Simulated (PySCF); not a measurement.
C$_{3}$H$_{8}$ClNSi$_{2}$

The calculation's input:

```
{"job": {"kind": "nmr", "xc": "PBE0", "basis": "pcSseg-1"}, "charge": 0, "multiplicity": 1}
N      2.994756     1.941939    -0.472699
C      2.607021     0.864374    -0.441521
Si     1.930063    -0.877844    -0.393120
C      0.038337    -0.657305    -0.528163
C     -0.527987     0.347350     0.459892
Si    -2.434110     0.532341     0.400757
Cl    -0.111347    -0.170362     2.130857
H      2.448290    -1.561243    -1.581073
H      2.372318    -1.491207     0.854759
H     -0.455287    -1.620787    -0.387506
H     -0.224813    -0.314390    -1.532015
H     -0.027734     1.310034     0.332667
H     -2.782140     0.975836    -0.950667
H     -2.825015     1.512116     1.407640
H     -3.006766    -0.782863     0.678279
```

Launched as:

```sh
OMP_NUM_THREADS=1 python probes_run.py task.json out
```

Geometry: GFN2-xTB.

Theory: PBE0/pcSseg-1, SCF density, gas phase, non-relativistic (PySCF 2.14.0).

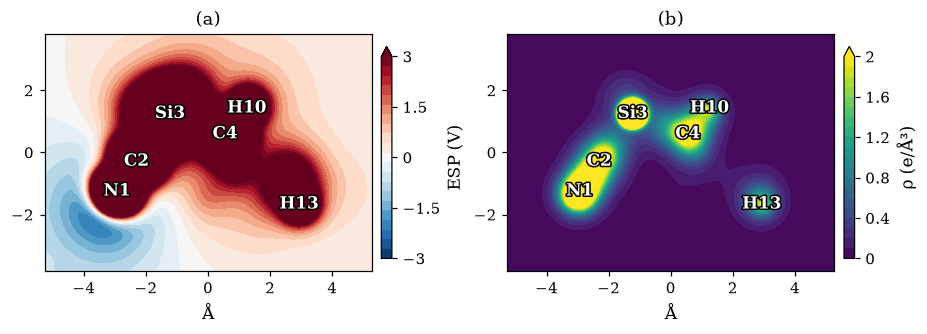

Figure 1. (a) molecular electrostatic potential; (b) electron density on the plane of atoms C2, Si3 and C4.

Q: Interpret the plot.

A:
- The section cuts through N, C, Si and H sites.
- C–N (1.15 Å): ρ at the midpoint is about 3.6 e/Å³.
- C–Si (1.87 Å): ρ at the midpoint is about 0.88 e/Å³.
- C–H (1.09 Å): ρ is about 2 e/Å³ halfway.
- C–Si (1.91 Å): ρ is about 0.91 e/Å³ halfway.
- In this plane, outside the dense part of the molecule, the potential is most negative (−2.1 V) near N1.

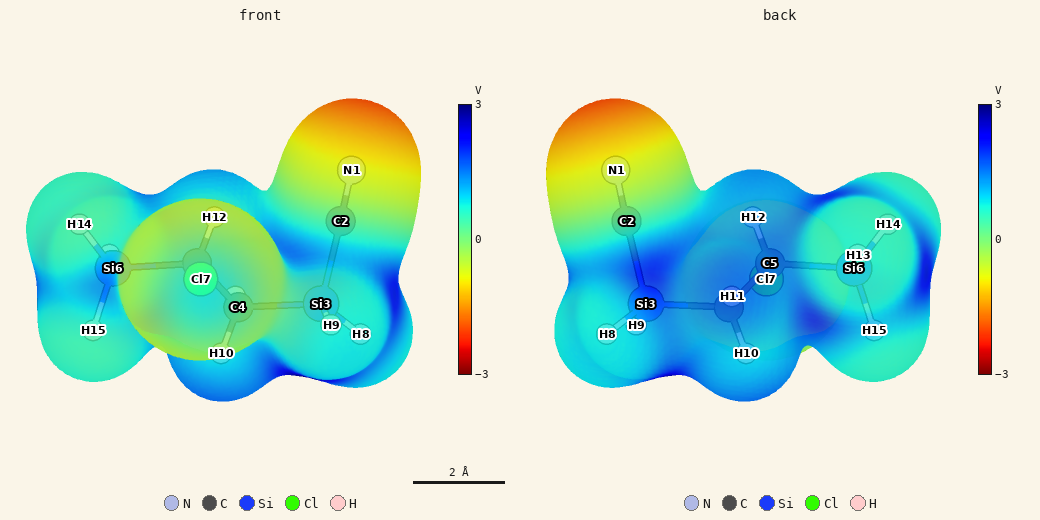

Figure 2. The molecular electrostatic potential painted on the density surface at 0.004 e/bohr³, seen from the front and from behind; the colour scale runs from red (negative) to blue (positive).

Q: Describe the electrostatic potential map.

A: The most negative region (about −1.9 V) lies over N1, the most positive (about +2.7 V) over Si3. Cl7 shows a σ-hole: about +0.7 V at the tip opposite its bond, against about −0.2 V on its flanks. N1 is a likely acceptor of a hydrogen bond.

Q: What dipole moment does the calculation give?

A: Its dipole moment is 3.93 D.

Cost: the PBE0/pcSseg-1 NMR shielding run behind this (15 atoms in its input) needed 58 s of wall time on one thread of Arm Neoverse N1, with a peak memory of 0.82 GiB. The host was shared, so the time is rough.
